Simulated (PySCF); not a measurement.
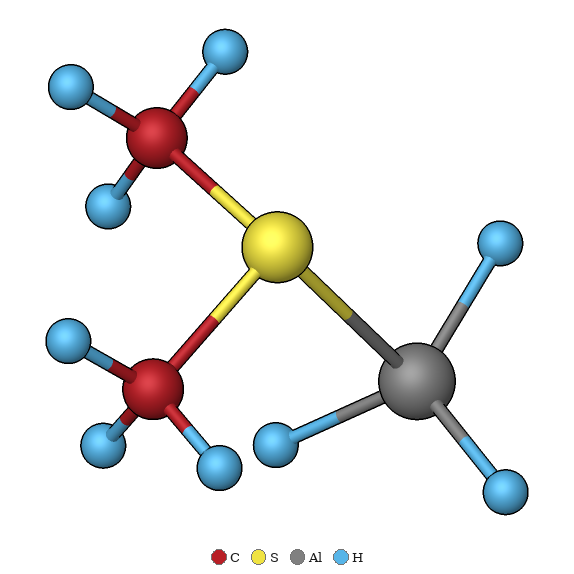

Simulated data, not a measurement (program: PySCF).

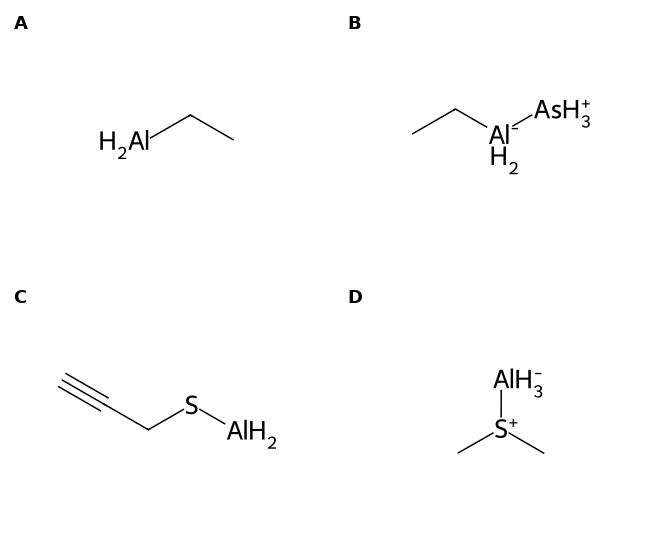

The first picture shows one of the molecules drawn in the second. Which?

Answer. D, `C[S+](C)[AlH3-]`.

Timing: 4 timed runs behind this (inputs of 10 to 14 atoms) took 16 to 88 s of wall time each, on one thread of various Arm Neoverse processors. The hosts were shared with other jobs.
